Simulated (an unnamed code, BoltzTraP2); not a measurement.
# Strain and the band edges of Zn2C (invented, antifluorite type)

Aim: how do the band edges of Zn2C (invented, antifluorite type) move and split under small strains? The cell was relaxed beforehand at this level; its volume lies 19.3 % over that of the starting entry.

Calculated with the unnamed code; DFT LDA, scalar-relativistic, plane waves, PAW.

### 1. The structure

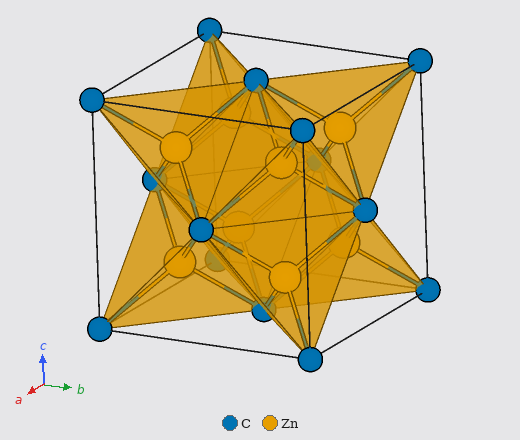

Start, viewed slightly off an axis; carbon blue, zinc orange. This picture shows the conventional cell, with its axes. Some periodic images of atoms are drawn too.

### 2. Tighter thresholds

The runs that follow take small differences, which need a base closer to rest than an ordinary relaxation gives.

The input, input.yaml:

```yaml
crystal:
  lattice:
    - [0.0, 2.534887832, 2.534887832]
    - [2.534887832, 0.0, 2.534887832]
    - [2.534887832, 2.534887832, 0.0]
  atoms:
    - { symbol: C, position: [0.0, 0.0, 0.0] }
    - { symbol: Zn, position: [0.25, 0.25, 0.25] }
    - { symbol: Zn, position: [0.75, 0.75, 0.75] }
kpoints:
  mp_grid: { grid: [12, 12, 12] }
hamiltonian:
  xc: lda
scf:
  occupations: { method: gaussian, width: 0.01 }
output:
  forces: true
  stress: true
  eigenvalues: true
relax:
  adjacent_minimum: "off"
  f_tol: 0.001
  max_steps: 60
  cell: { stress_tol: 0.01 }
```

The run is started by

```sh
$ dft run input.yaml --threads 2 --pin off --max-ram 5120MiB --backend cpu --events-out ev --progress --plain --runs-dir out
```

Numbers of over 12 decimals in the logs are rounded to 6 here.

Log:

```text
Engine: dft, aarch64-unknown-linux-gnu
Pseudopotentials: kind: paw
Pseudopotential: C, paw, valence charge 4, recommended cutoff 420 eV (normal), C.paw
Pseudopotential: Zn, paw, valence charge 12, recommended cutoff 420 eV (normal), Zn.paw
Functional definition: SPW92
  exchange = slater_x
  correlation = pw_c
Crystal: 3 atoms, lattice volume = 32.577 Å³
Basis set: ecut = 420 eV, 609 PW (Γ)
[...]
--- Relaxed structure (3 steps of the walk, 3 accepted, 1 SCFs on fresh bases) ---
  F+E_penalty+E_count = -6733.49533294 eV   max|allowed force component| = 2.968e-17 eV/Å   (the final SCF, on the basis selected at the relaxed cell)
  cell:  # Å, volume = 32.5859 Å³
    - [0, 2.535127, 2.535127]
    - [2.535127, 0, 2.535127]
    - [2.535127, 2.535127, 0]
  atoms:
    - { symbol: C, position: [0, 0, 0] }
    - { symbol: Zn, position: [0.25, 0.25, 0.25] }
    - { symbol: Zn, position: [0.75, 0.75, 0.75] }
[key lines of the parts left out:]
SCF converged after 9 iterations
Free energy (F): -6733.495333 eV
Fermi energy:    12.894042 eV
P = ⅓ Tr σ = 0.0003 GPa (0.003 kbar)
```

Elapsed: 5.3 s, on 2 threads of Arm Neoverse V1, shared host; peak memory 0.33 GiB.

Little changed from the start: no atom moved by 0.005 Å and no cell edge by 0.1 %.

This step gave:

```yaml
free_energy: -6733.4953 eV
pressure: 3.44e-4 GPa
energy_per_atom: -2244.4984 eV
volume_per_atom: 10.86 Å³
vbm_k: 0, 0, 0
cbm_k: 0, 0, 0
gap_on_the_ground_state_mesh: 0.1672 eV
direct_gap_on_the_ground_state_mesh: 0.1672 eV
```

### 3. Effective masses

Central differences along 13 directions give the curvature at each extremum. Two step lengths are used, which the caption names.

The input, input.yaml:

```yaml
crystal:
  lattice:
    - [0.0, 2.5351274891, 2.5351274891]
    - [2.5351274891, 0.0, 2.5351274891]
    - [2.5351274891, 2.5351274891, 0.0]
  atoms:
    - { symbol: C, position: [0.0, 0.0, 0.0] }
    - { symbol: Zn, position: [0.25, 0.25, 0.25] }
    - { symbol: Zn, position: [0.75, 0.75, 0.75] }
kpoints:
  mp_grid: { grid: [12, 12, 12] }
hamiltonian:
  xc: lda
scf:
  occupations: { method: gaussian, width: 0.01 }
  n_extra_bands: 9
output:
  eigenvalues: true
  eigenstates:
    kpoints:
      - [0.0, 0.0, 0.0]
      - [0.0, 0.003227825, 0.003227825]
      - [0.003227825, 0.0, 0.003227825]
      - [0.003227825, 0.003227825, 0.0]
      - [0.002282417, 0.002282417, 0.004564833]
      - [-0.002282417, 0.002282417, 0.0]
      - [0.002282417, 0.004564833, 0.002282417]
      - [-0.002282417, 0.0, 0.002282417]
      [... 204 more points cut here ...]
checkpoint:
  read: start.run
  write: ck
  compress: false
  write_wavefunctions: false
  write_every: 100000
```

Log:

```text
[...]
Crystal: 3 atoms, lattice volume = 32.586 Å³
Basis set: ecut = 420 eV, 609 PW (Γ)
Bands: 23, of which v1, the nominal top of the filled ones, is band 14 counted from 1 (13 counted from 0)
Symmetry: 48 space group operations
[...]
k-points: 72 of 1728
[...]
--- Band table (eV; the first three rows and the last of 72) ---
  k-point 0: bands = [... 10 lower, 5.8341, 12.8101, 12.8101, 12.8101, 12.9773, 16.9477, 16.9477, 16.9477, ... 5 higher]
  k-point 1: bands = [... 10 lower, 5.7926, 11.7930, 12.6791, 12.6791, 13.6318, 16.8684, 17.1673, 17.1673, ... 5 higher]
  k-point 2: bands = [... 10 lower, 5.6735, 10.3994, 12.3815, 12.3815, 13.9813, 16.9623, 17.6584, 17.6584, ... 5 higher]
  k-point 71: bands = [... 10 lower, 5.9422, 7.5358, 7.7038, 7.7038, 16.7949, 18.2052, 18.2052, 18.2724, ... 5 higher]
[key lines of the parts left out:]
SCF converged after 6 iterations
Free energy (F): -6733.495333 eV
Fermi energy:    12.894042 eV
```

Elapsed: 3.7 s, on 2 threads; peak memory 0.32 GiB.

This step gave:

```yaml
gap: 0.1672 eV
least_direct_gap_at_the_extrema: 0.1672 eV
```

Principal masses from central differences at 0.008 and 0.03 1/Å; none where several bands meet, where no mass tensor could be fitted or where the gap at the point is too small for a parabola. Band extrema:

```
      band  point  k1    k2    k3  valleys in the zone  degeneracy  E - E_VBM (eV)  direct gap there (eV)  m1 (m_e)  m2 (m_e)  m3 (m_e)  DOS mass of one valley (m_e)  conductivity mass (m_e)  non-parabolicity (1/eV)
conduction      Γ   0     0     0                    1           1          0.1672                 0.1672    0.0265    0.0265    0.0265                        0.0265                   0.0265                      5.5
conduction      X   0  -0.5  -0.5                    3           1          0.9926                  5.004     0.281     0.281     0.865                         0.409                    0.363                        -
conduction      L   0     0  -0.5                    4           1           1.052                  2.253     0.151     0.151      4.56                         0.469                    0.222                        -
   valence      Γ   0     0     0                    1           3               0                 0.1672         -         -         -                             -                        -                        -
```

The refined gap is 0.167 eV, within a few meV of the value on the ground-state mesh. The valence top is threefold here, which spin–orbit coupling would split.

### 4. Strained cell: uniform, +0.5 %

Uniform scaling of the cell gives the volume potentials and the stiffness against it.

The cell differs from the one that the last finished run ended in (a 3.585 → 3.603 Å, b 3.585 → 3.603 Å, c 3.585 → 3.603 Å).

The input, input.yaml:

```yaml
crystal:
  lattice:
    - [0.0, 2.5478031265, 2.5478031265]
    - [2.5478031265, 0.0, 2.5478031265]
    - [2.5478031265, 2.5478031265, 0.0]
  atoms:
    - { symbol: C, position: [0.0, 0.0, 0.0] }
    - { symbol: Zn, position: [0.25, 0.25, 0.25] }
    - { symbol: Zn, position: [0.75, 0.75, 0.75] }
kpoints:
  mp_grid: { grid: [10, 10, 10] }
hamiltonian:
  xc: lda
scf:
  occupations: { method: gaussian, width: 0.01 }
  n_extra_bands: 8
output:
  forces: true
  stress: true
  eigenvalues: true
  eigenstates: { kpoints: [[0.0, 0.0, 0.0], [0.0, 0.0, 0.0]] }
  write_potential: true
  volumetric_format: npy
```

Log:

```text
[...]
Crystal: 3 atoms, lattice volume = 33.077 Å³
Basis set: ecut = 420 eV, 645 PW (Γ)
Bands: 22, of which v1, the nominal top of the filled ones, is band 14 counted from 1 (13 counted from 0)
Symmetry: 48 space group operations
[...]
k-points: 47 of 1000
[...]
k-point 0: bands = [... 10 lower, 5.5937, 12.5477, 12.5477, 12.5477, 12.6543, 16.6664, 16.6664, 16.6664, ... 4 higher]
  k-point 1: bands = [... 10 lower, 5.5359, 11.2613, 12.3692, 12.3692, 13.4281, 16.5627, 16.9681, 16.9681, ... 4 higher]
  k-point 2: bands = [... 10 lower, 5.3738, 9.5428, 11.9981, 11.9981, 13.7107, 16.8108, 17.5561, 17.5561, ... 4 higher]
  k-point 46: bands = [... 10 lower, 5.6065, 7.3352, 7.5024, 7.6688, 15.9394, 16.8855, 18.5750, 18.7017, ... 4 higher]
[key lines of the parts left out:]
SCF converged after 6 iterations
Free energy (F): -6733.490556 eV
Fermi energy:    12.601475 eV
P = ⅓ Tr σ = -2.4012 GPa (-24.012 kbar)
```

Elapsed: 1.3 s, on 2 threads; peak memory 0.3 GiB; 2.4 s of CPU time.

From the run's Fermi level; bands 1 to 14 are filled. Levels at the listed points:

```
k1  k2  k3  band 12 (eV)  band 13 (eV)  band 14 (eV)  band 15 (eV)  band 16 (eV)  band 17 (eV)
 0   0   0       -0.0538       -0.0538       -0.0538        0.0528         4.065         4.065
 0   0   0       -0.0538       -0.0538       -0.0538        0.0528         4.065         4.065
```

The pressure is -2.40 GPa.

The run ends at a pressure of -2.40 GPa.

### 5. Strained cell: uniform, -0.5 %

The same strain reversed: the difference of the two runs gives the linear term.

The cell differs from the one that the last finished run ended in (a 3.603 → 3.567 Å, b 3.603 → 3.567 Å, c 3.603 → 3.567 Å).

input.yaml, as its differences from that of step 4:

```diff
@@ -2,5 +2,5 @@
   lattice:
-    - [0.0, 2.5478031265, 2.5478031265]
-    - [2.5478031265, 0.0, 2.5478031265]
-    - [2.5478031265, 2.5478031265, 0.0]
+    - [0.0, 2.5224518516, 2.5224518516]
+    - [2.5224518516, 0.0, 2.5224518516]
+    - [2.5224518516, 2.5224518516, 0.0]
   atoms:
```

Log:

```text
[...]
Crystal: 3 atoms, lattice volume = 32.100 Å³
Basis set: ecut = 420 eV, 609 PW (Γ)
Bands: 22, of which v1, the nominal top of the filled ones, is band 14 counted from 1 (13 counted from 0)
Symmetry: 48 space group operations
[...]
k-points: 47 of 1000
[...]
k-point 0: bands = [... 10 lower, 6.0790, 13.0784, 13.0784, 13.0784, 13.3069, 17.2346, 17.2346, 17.2346, ... 4 higher]
  k-point 1: bands = [... 10 lower, 6.0176, 11.8130, 12.8930, 12.8930, 14.0437, 17.1588, 17.5461, 17.5461, ... 4 higher]
  k-point 2: bands = [... 10 lower, 5.8454, 10.0507, 12.5111, 12.5111, 14.3469, 17.4295, 18.1497, 18.1497, ... 4 higher]
  k-point 46: bands = [... 10 lower, 6.0721, 7.8104, 7.8495, 8.1187, 16.5098, 17.5672, 19.2349, 19.4191, ... 4 higher]
[key lines of the parts left out:]
SCF converged after 6 iterations
Free energy (F): -6733.490567 eV
Fermi energy:    13.192877 eV
P = ⅓ Tr σ = 2.5458 GPa (25.458 kbar)
```

It took 1.3 s on 2 threads; peak memory 0.3 GiB.

From the run's Fermi level; bands 1 to 14 are filled. Levels at the listed points:

```
k1  k2  k3  band 12 (eV)  band 13 (eV)  band 14 (eV)  band 15 (eV)  band 16 (eV)  band 17 (eV)
 0   0   0       -0.1145       -0.1145       -0.1145         0.114         4.042         4.042
 0   0   0       -0.1145       -0.1145       -0.1145         0.114         4.042         4.042
```

The pressure is 2.55 GPa.

The run ends at a pressure of 2.55 GPa.

### 6. Strained cell: along z, +0.5 %

A stretch along z lowers the symmetry: it can split degenerate edges and shift valleys on the z axis against those on x and y.

The cell differs from the one that the last finished run ended in (a 3.567 → 3.594 Å, b 3.567 → 3.594 Å, c 3.567 → 3.585 Å).

input.yaml, as its differences from that of step 5:

```diff
@@ -2,5 +2,5 @@
   lattice:
-    - [0.0, 2.5224518516, 2.5224518516]
-    - [2.5224518516, 0.0, 2.5224518516]
-    - [2.5224518516, 2.5224518516, 0.0]
+    - [0.0, 2.5351274891, 2.5478031265]
+    - [2.5351274891, 0.0, 2.5478031265]
+    - [2.5351274891, 2.5351274891, 0.0]
   atoms:
```

Log:

```text
[...]
Crystal: 3 atoms, lattice volume = 32.749 Å³
Basis set: ecut = 420 eV, 625 PW (Γ)
Bands: 22, of which v1, the nominal top of the filled ones, is band 14 counted from 1 (13 counted from 0)
Symmetry: 16 space group operations
[...]
k-points: 102 of 1000
[...]
k-point 0: bands = [... 10 lower, 5.7579, 12.7015, 12.7330, 12.7330, 12.8695, 16.8364, 16.8364, 16.8881, ... 4 higher]
  k-point 1: bands = [... 10 lower, 5.6983, 11.4435, 12.5310, 12.5518, 13.6310, 16.7570, 17.1447, 17.1746, ... 4 higher]
  k-point 2: bands = [... 10 lower, 5.5310, 9.7101, 12.1554, 12.1785, 13.9201, 17.0133, 17.7500, 17.7553, ... 4 higher]
  k-point 101: bands = [... 10 lower, 5.7343, 7.2540, 8.7589, 8.7589, 13.7417, 14.4065, 20.2935, 21.9195, ... 4 higher]
[key lines of the parts left out:]
SCF converged after 6 iterations
Free energy (F): -6733.493458 eV
Fermi energy:    12.801493 eV
P = ⅓ Tr σ = -0.8318 GPa (-8.318 kbar)
```

It took 2.4 s on 2 threads; peak memory 0.34 GiB; 4.5 s of CPU time.

From the run's Fermi level; bands 1 to 14 are filled. Levels at the listed points:

```
k1  k2  k3  band 12 (eV)  band 13 (eV)  band 14 (eV)  band 15 (eV)  band 16 (eV)  band 17 (eV)
 0   0   0          -0.1       -0.0685       -0.0685         0.068         4.035         4.035
 0   0   0          -0.1       -0.0685       -0.0685         0.068         4.035         4.035
```

The run ends at a pressure of -0.83 GPa.

### 7. Strained cell: along z, -0.5 %

The opposite sign, so that central differences cancel the even orders.

The cell differs from the one that the last finished run ended in (a 3.594 → 3.576 Å, b 3.594 → 3.576 Å, γ 59.8 → 60.2°).

input.yaml, as its differences from that of step 6:

```diff
@@ -2,4 +2,4 @@
   lattice:
-    - [0.0, 2.5351274891, 2.5478031265]
-    - [2.5351274891, 0.0, 2.5478031265]
+    - [0.0, 2.5351274891, 2.5224518516]
+    - [2.5351274891, 0.0, 2.5224518516]
     - [2.5351274891, 2.5351274891, 0.0]
```

Log:

```text
[...]
Crystal: 3 atoms, lattice volume = 32.423 Å³
Basis set: ecut = 420 eV, 609 PW (Γ)
Bands: 22, of which v1, the nominal top of the filled ones, is band 14 counted from 1 (13 counted from 0)
Symmetry: 16 space group operations
[...]
k-points: 102 of 1000
[...]
k-point 0: bands = [... 10 lower, 5.9198, 12.8894, 12.8894, 12.9197, 13.0871, 17.0085, 17.0603, 17.0603, ... 4 higher]
  k-point 1: bands = [... 10 lower, 5.8589, 11.6272, 12.7057, 12.7264, 13.8361, 16.9554, 17.3398, 17.3649, ... 4 higher]
  k-point 2: bands = [... 10 lower, 5.6883, 9.8794, 12.3264, 12.3494, 14.1322, 17.2193, 17.9503, 17.9508, ... 4 higher]
  k-point 101: bands = [... 10 lower, 5.8847, 7.4885, 8.8403, 8.8403, 13.8646, 14.5072, 20.6245, 22.1618, ... 4 higher]
[key lines of the parts left out:]
SCF converged after 6 iterations
Free energy (F): -6733.493525 eV
Fermi energy:    13.003395 eV
P = ⅓ Tr σ = 0.8161 GPa (8.161 kbar)
```

The job ended after 2.4 s (2 threads; peak memory 0.33 GiB; 4.5 s of CPU time).

From the run's Fermi level; bands 1 to 14 are filled. Levels at the listed points:

```
k1  k2  k3  band 12 (eV)  band 13 (eV)  band 14 (eV)  band 15 (eV)  band 16 (eV)  band 17 (eV)
 0   0   0        -0.114        -0.114       -0.0837        0.0837         4.005         4.057
 0   0   0        -0.114        -0.114       -0.0837        0.0837         4.005         4.057
```

The run ends at a pressure of 0.82 GPa.

### 8. Strained cell: shear along [111], +0.5 %

A shear along [111] gives the trigonal potential and C44. The ions follow it, since the sublattices can shift against each other.

The cell differs from the one that the last finished run ended in (a 3.576 → 3.603 Å, b 3.576 → 3.603 Å, c 3.585 → 3.603 Å, α 59.9 → 59.3°, β 59.9 → 59.3°, γ 60.2 → 59.3°).

input.yaml, the sections that differ from step 7:

```yaml
crystal:
  lattice:
    - [0.0253512749, 2.5478031265, 2.5478031265]
    - [2.5478031265, 0.0253512749, 2.5478031265]
    - [2.5478031265, 2.5478031265, 0.0253512749]
  atoms:
    - { symbol: C, position: [0.0, 0.0, 0.0] }
    - { symbol: Zn, position: [0.25, 0.25, 0.25] }
    - { symbol: Zn, position: [0.75, 0.75, 0.75] }
relax:
  adjacent_minimum: "off"
  f_tol: 0.002
  max_steps: 30
# kpoints, hamiltonian, scf, output: as in step 7
```

Log:

```text
[...]
k-point 115: bands = [... 10 lower, 5.3052, 5.5574, 11.6738, 11.6738, 14.0095, 18.1146, 18.1146, 18.7088, ... 4 higher]
--- Relaxed structure (3 steps of the walk, 3 accepted, 0 SCFs on fresh bases) ---
  F+E_penalty+E_count = -6733.49221201 eV   max|allowed force component| = 5.734e-6 eV/Å
  atoms:
    - { symbol: C, position: [0, 0, 0] }
    - { symbol: Zn, position: [0.249947, 0.249947, 0.249947] }
    - { symbol: Zn, position: [0.750053, 0.750053, 0.750053] }
[key lines of the parts left out:]
SCF converged after 7 iterations
Free energy (F): -6733.492212 eV
Fermi energy:    12.898686 eV
P = ⅓ Tr σ = 0.0232 GPa (0.232 kbar)
```

Elapsed: 7 s, on 2 threads; peak memory 0.36 GiB.

[end of part 1 of 2]

[Launcher and loader lines and one remark on files are left out of these logs.]

[Logs are printed without paths, hosts, clocks, repeated set-up lines and the standing remarks that a program may print on its own settings, such as how far it seeks lower states.]

[Hosts, paths, dates, database ids (printed as entryN), source tags and the programs' standing remarks are cut or masked in the printed files.]
